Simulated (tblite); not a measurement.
Geometry relaxation, with input and output: C$_{5}$H$_{12}$BrO$_{3}$Si (charge −1) (part 1 of 2)

C$_{5}$H$_{12}$BrO$_{3}$Si, charge −1, SMILES C=C[Si-](Br)(OC)(OC)OC, computed with GFN2-xTB geometry optimisation, gas phase (tblite 0.8.0).

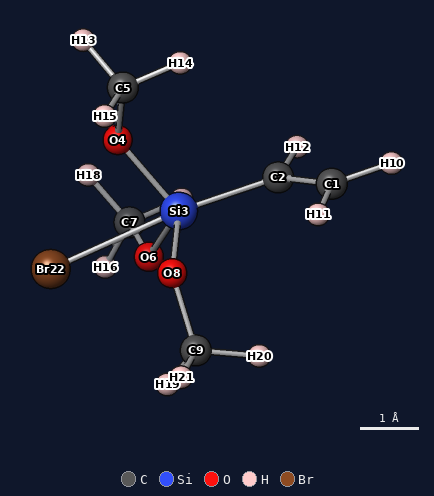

Fig. 1: The starting structure (ball-and-stick view, seen at a tilt; atoms are numbered from 1 in the order of the input). Bond lengths as drawn: Br–Si 2.44 Å, C–C 1.35 Å, C–H 1.09 to 1.13 Å, C–O 1.40 Å, C–Si 1.82 Å and O–Si 1.65 to 1.67 Å.

## Results in brief

```tsv
quantity	value
outcome	converged
total energy	−956.7767 eV
hardware	1 CPU thread, shared host
wall time	4.7 s
peak memory	0.46 GiB
```

## Input file
```
{"job": {"kind": "relax", "xc": "GFN2-xTB", "basis": "xTB"}, "charge": -1, "multiplicity": 1}
C      0.384900     0.146200     2.532700
C      0.261200    -0.650100     1.452900
Si    -0.030400    -0.048900    -0.244000
O      1.334500    -0.078900    -1.167700
C      2.537400     0.558500    -0.838600
O     -1.184400    -0.956700    -1.043600
C     -1.009800    -2.243500    -1.558700
O     -0.584500     1.523500    -0.191900
C     -1.883700     1.929800     0.132800
H      0.563700    -0.227400     3.551900
H      0.239500     1.233200     2.435100
H      0.400000    -1.743400     1.638900
H      3.312600     0.180200    -1.503900
H      2.866800     0.383100     0.184400
H      2.443900     1.667900    -1.006100
H     -1.902700    -2.498900    -2.128600
H     -0.920400    -2.993300    -0.738000
H     -0.121300    -2.331500    -2.195900
H     -2.647700     1.490900    -0.525200
H     -2.144200     1.682100     1.185200
H     -1.947900     3.043200     0.031900
Br    -0.698500     0.669000    -2.476400
```

The first line tells a small driver script what to run in tblite; the rest is the geometry in Å.

Run as:
```bash
OMP_NUM_THREADS=1 python <driver script> task.json out
```

## Log
```
step      E/eV     max force
  0    -953.49143    6.992
  1    -954.94706    4.819
  2    -956.03383    1.872
  3    -956.23630    2.131
  4    -956.33068    0.652
  5    -956.38013    0.569
  6    -956.43180    0.557
  7    -956.46053    0.504
  8    -956.47749    0.258
  9    -956.48537    0.174
 10    -956.49115    0.186
 11    -956.49603    0.179
 12    -956.49940    0.120
 13    -956.50273    0.164
 14    -956.50749    0.186
 15    -956.51408    0.198
 16    -956.52145    0.182
 17    -956.52780    0.177
 18    -956.53244    0.164
 19    -956.53581    0.128
 20    -956.53810    0.094
 21    -956.53958    0.082
 22    -956.54088    0.084
 23    -956.54231    0.097
 24    -956.54367    0.108
 25    -956.54474    0.087
 26    -956.54564    0.062
 27    -956.54674    0.087
 28    -956.54836    0.118
 29    -956.55058    0.137
 30    -956.55333    0.126
 31    -956.55664    0.122
 32    -956.56071    0.154
 33    -956.56527    0.170
 34    -956.56964    0.146
 35    -956.57366    0.163
 36    -956.57762    0.182
 37    -956.58134    0.160
 38    -956.58482    0.136
 39    -956.58834    0.119
 40    -956.59200    0.131
 41    -956.59482    0.137
 42    -956.59757    0.145
 43    -956.60012    0.118
 44    -956.60383    0.129
 45    -956.60549    0.130
 46    -956.60957    0.134
 47    -956.61344    0.156
 48    -956.61878    0.156
 49    -956.62396    0.158
 50    -956.62859    0.149
 51    -956.63210    0.119
 52    -956.63462    0.118
 53    -956.63563    0.176
 54    -956.63773    0.095
 55    -956.63890    0.070
 56    -956.64081    0.077
 57    -956.64271    0.098
 58    -956.64498    0.108
 59    -956.64718    0.090
 60    -956.64970    0.090
 61    -956.65115    0.105
 62    -956.65303    0.103
 63    -956.65463    0.086
 64    -956.65597    0.064
 65    -956.65689    0.071
 66    -956.65803    0.078
 67    -956.65918    0.079
 68    -956.66051    0.085
 69    -956.66209    0.075
 70    -956.66407    0.085
 71    -956.66652    0.103
 72    -956.66918    0.101
 73    -956.67130    0.185
 74    -956.67339    0.124
 75    -956.67611    0.099
 76    -956.67939    0.110
 77    -956.68132    0.117
 78    -956.68360    0.109
 79    -956.68612    0.121
 80    -956.68915    0.112
 81    -956.69214    0.129
 82    -956.69447    0.094
 83    -956.69633    0.091
 84    -956.69856    0.111
 85    -956.70134    0.142
 86    -956.70447    0.167
 87    -956.70763    0.147
 88    -956.71115    0.137
 89    -956.71513    0.154
 90    -956.71968    0.160
 91    -956.72326    0.139
 92    -956.72558    0.091
 93    -956.72691    0.082
 94    -956.72798    0.065
 95    -956.72894    0.077
 96    -956.72992    0.087
 97    -956.73069    0.072
 98    -956.73132    0.047
 99    -956.73177    0.048
100    -956.73213    0.051
101    -956.73251    0.044
102    -956.73294    0.045
103    -956.73341    0.046
104    -956.73390    0.070
105    -956.73444    0.083
106    -956.73504    0.080
107    -956.73572    0.061
108    -956.73640    0.058
109    -956.73695    0.045
110    -956.73735    0.040
111    -956.73780    0.053
112    -956.73855    0.075
113    -956.73975    0.073
114    -956.74145    0.088
115    -956.74350    0.117
116    -956.74605    0.141
117    -956.74721    0.161
118    -956.75172    0.128
119    -956.75521    0.140
120    -956.75919    0.095
121    -956.76058    0.095
122    -956.76233    0.083
123    -956.76345    0.109
124    -956.76486    0.101
125    -956.76596    0.087
126    -956.76684    0.051
127    -956.76732    0.038
128    -956.76771    0.038
129    -956.76793    0.036
130    -956.76816    0.029
131    -956.76832    0.031
132    -956.76847    0.025
133    -956.76858    0.025
134    -956.76867    0.023
135    -956.76875    0.020
136    -956.76883    0.022
137    -956.76893    0.021
138    -956.76904    0.023
139    -956.76914    0.020
140    -956.76926    0.026
141    -956.76942    0.033
142    -956.76962    0.034
143    -956.76983    0.036
144    -956.77004    0.037
145    -956.77028    0.035
146    -956.77058    0.044
147    -956.77087    0.041
148    -956.77108    0.024
149    -956.77120    0.026
150    -956.77132    0.030
151    -956.77152    0.046
152    -956.77182    0.056
153    -956.77214    0.048
154    -956.77237    0.030
155    -956.77252    0.027
156    -956.77266    0.030
157    -956.77282    0.030
158    -956.77300    0.027
159    -956.77319    0.027
160    -956.77338    0.027
161    -956.77361    0.035
162    -956.77385    0.037
163    -956.77403    0.028
164    -956.77415    0.021
165    -956.77422    0.016
166    -956.77428    0.011
167    -956.77431    0.007
168    -956.75259    0.707
169    -956.76855    0.388
170    -956.77548    0.174
171    -956.77603    0.103
172    -956.77653    0.058
173    -956.77662    0.027
174    -956.77664    0.013
175    -956.77665    0.009
```

## Trajectory as extended XYZ (Å, eV, eV/Å), 10 of the 176 frames kept, from step=0 to step=175
```
22
Properties=species:S:1:pos:R:3:forces:R:3 step=0 energy=-953.49143
C     0.3849    0.1462    2.5327   -0.3030  -0.1710  -0.6450
C     0.2612   -0.6501    1.4529    0.6400  -0.7400   2.7710
Si   -0.0304   -0.0489   -0.2440   -1.3690   1.6930  -4.0020
O     1.3345   -0.0789   -1.1677    2.2620  -0.1480   1.6920
C     2.5374    0.5585   -0.8386   -0.3620   0.3540  -0.4390
O    -1.1844   -0.9567   -1.0436   -0.4210  -4.1550   3.1110
C    -1.0098   -2.2435   -1.5587   -0.3390  -0.2210   1.1400
O    -0.5845    1.5235   -0.1919   -0.5780   0.8620   3.2880
C    -1.8837    1.9298    0.1328    0.4440   0.5410   0.4660
H     0.5637   -0.2274    3.5519   -0.0650   0.1810  -0.5430
H     0.2395    1.2332    2.4351    0.1760  -0.6640   0.0850
H     0.4000   -1.7434    1.6389   -0.1130   0.7880  -0.2360
H     3.3126    0.1802   -1.5039    0.0500  -0.0290  -0.1630
H     2.8668    0.3831    0.1844   -0.1550  -0.0250   0.3340
H     2.4439    1.6679   -1.0061   -0.0130  -0.8410   0.1880
H    -1.9027   -2.4989   -2.1286    0.0060   0.0670  -0.1680
H    -0.9204   -2.9933   -0.7380    0.0980   0.1010  -0.2250
H    -0.1213   -2.3315   -2.1959   -0.0810   0.2600   0.0270
H    -2.6477    1.4909   -0.5252    0.3250  -0.0830  -0.0570
H    -2.1442    1.6821    1.1852    0.0830  -0.0420  -0.3000
H    -1.9479    3.0432    0.0319    0.1670  -0.7290  -0.0260
Br   -0.6985    0.6690   -2.4764   -0.4550   3.0020  -6.2980
22
Properties=species:S:1:pos:R:3:forces:R:3 step=19 energy=-956.53581
C     0.3874    0.1539    2.4708    0.0040   0.0330  -0.0010
C     0.3141   -0.5847    1.3797    0.0110  -0.0530  -0.0670
Si   -0.0909    0.0353   -0.4298   -0.0510   0.0070  -0.0280
O     1.3945   -0.2555   -1.1053   -0.0070  -0.0100  -0.0030
C     2.4957    0.5173   -0.7985   -0.0030  -0.0180  -0.0230
O    -1.2310   -1.1361   -0.6784   -0.0500  -0.0190  -0.0140
C    -1.0108   -2.2575   -1.4634   -0.0380   0.0220   0.0100
O    -0.5441    1.5695   -0.0088    0.0470   0.0300   0.0150
C    -1.8668    1.9377    0.1669    0.0610   0.0140  -0.0110
H     0.5539   -0.2391    3.4668    0.0550  -0.0560   0.0790
H     0.2744    1.2230    2.4107   -0.0170   0.1260   0.0170
H     0.4311   -1.6611    1.4925    0.0430  -0.0400   0.0640
H     3.3141    0.1948   -1.4429    0.1100  -0.0120  -0.0290
H     2.7876    0.3951    0.2502   -0.0350  -0.0030   0.0760
H     2.2951    1.5758   -0.9791    0.0010   0.0520   0.0100
H    -1.8934   -2.4276   -2.0829   -0.0560  -0.0580  -0.0550
H    -0.8492   -3.1258   -0.8135    0.0090  -0.0470  -0.0190
H    -0.1416   -2.1409   -2.1107    0.0210   0.0360  -0.0120
H    -2.5214    1.4708   -0.5727    0.0150  -0.0040  -0.0380
H    -2.2100    1.6430    1.1661   -0.0320   0.0020  -0.0020
H    -1.9265    3.0230    0.0584   -0.0640   0.0430   0.0480
Br   -0.6932    0.8239   -2.8492   -0.0280  -0.0450  -0.0180
22
Properties=species:S:1:pos:R:3:forces:R:3 step=39 energy=-956.58834
C     0.4862    0.2170    2.4584   -0.0130   0.0210  -0.0060
C     0.3777   -0.5465    1.3845    0.0560   0.0110   0.0240
Si   -0.1348   -0.0052   -0.4267   -0.0040  -0.0030   0.0360
O     1.3451   -0.1985   -1.1340    0.0340  -0.0290  -0.1050
C     2.4411    0.5021   -0.6738    0.0260   0.0160   0.0140
O    -1.2195   -1.2421   -0.5920    0.0150  -0.0850   0.0020
C    -1.0627   -2.2601   -1.5251    0.0230  -0.0750  -0.0190
O    -0.5282    1.5562   -0.0720    0.0070   0.1070   0.0230
C    -1.8392    1.9504    0.1106   -0.0570  -0.0060   0.0200
H     0.8379   -0.1374    3.4243   -0.0400  -0.0340  -0.0110
H     0.2215    1.2632    2.4305    0.0180   0.0370  -0.0560
H     0.6583   -1.5924    1.4999    0.0230  -0.0330   0.0060
H     3.3262    0.1139   -1.1819    0.0490   0.0010   0.0140
H     2.5504    0.3933    0.4089    0.0400  -0.0640   0.0700
H     2.3381    1.5692   -0.8864   -0.0010   0.0470  -0.0570
H    -1.9947   -2.4015   -2.0807    0.0090   0.0180   0.0330
H    -0.8034   -3.1875   -1.0021   -0.0570  -0.0540   0.0270
H    -0.2603   -2.0390   -2.2286   -0.0330   0.0000  -0.0640
H    -2.4544    1.6643   -0.7464   -0.0470   0.0880  -0.0650
H    -2.2598    1.4713    1.0002   -0.0570   0.0020   0.0810
H    -1.8587    3.0362    0.2339   -0.0250  -0.0050  -0.0190
Br   -0.8979    0.6082   -2.8745    0.0320   0.0400   0.0530
22
Properties=species:S:1:pos:R:3:forces:R:3 step=58 energy=-956.64498
C     0.5353    0.2914    2.4022    0.0310   0.0200   0.0070
C     0.4844   -0.5046    1.3480   -0.0040  -0.0100   0.0470
Si   -0.1139   -0.0247   -0.4513    0.0280  -0.0490   0.0180
O     1.3716    0.0092   -1.1995    0.0210   0.0330  -0.0270
C     2.5040    0.5174   -0.5958   -0.0220   0.0140  -0.0190
O    -0.9630   -1.4557   -0.5295    0.0450  -0.0700  -0.0400
C    -1.1106   -2.3574   -1.5790   -0.0510   0.0080   0.0250
O    -0.6408    1.4804    0.0136    0.0590   0.0590   0.0510
C    -1.9228    1.9741    0.1082   -0.0080   0.0300  -0.0180
H     0.8906   -0.0146    3.3846   -0.0090  -0.0400  -0.0370
H     0.2325    1.3262    2.3352   -0.0360  -0.0230  -0.0360
H     0.8193   -1.5310    1.4887    0.0040  -0.0220   0.0170
H     3.3863    0.0292   -1.0282   -0.0770   0.0230   0.0230
H     2.4809    0.3486    0.4869    0.0480   0.0070  -0.0550
H     2.5709    1.5993   -0.7752    0.0230  -0.0680   0.0330
H    -2.1374   -2.3329   -1.9684    0.0650   0.0580   0.0280
H    -0.9076   -3.3675   -1.1949    0.0030   0.0950  -0.0250
H    -0.4264   -2.1502   -2.4078   -0.0420  -0.0090   0.0990
H    -2.4452    1.9176   -0.8533   -0.0490  -0.0470  -0.0280
H    -2.5040    1.4310    0.8650   -0.0130  -0.0630  -0.0350
H    -1.8566    3.0237    0.4086   -0.0200   0.0560  -0.0010
Br   -0.9785    0.5256   -2.7310    0.0060  -0.0030  -0.0270
```

Hardware: one thread of Intel Xeon Platinum 8488C. The machine was shared with other jobs.
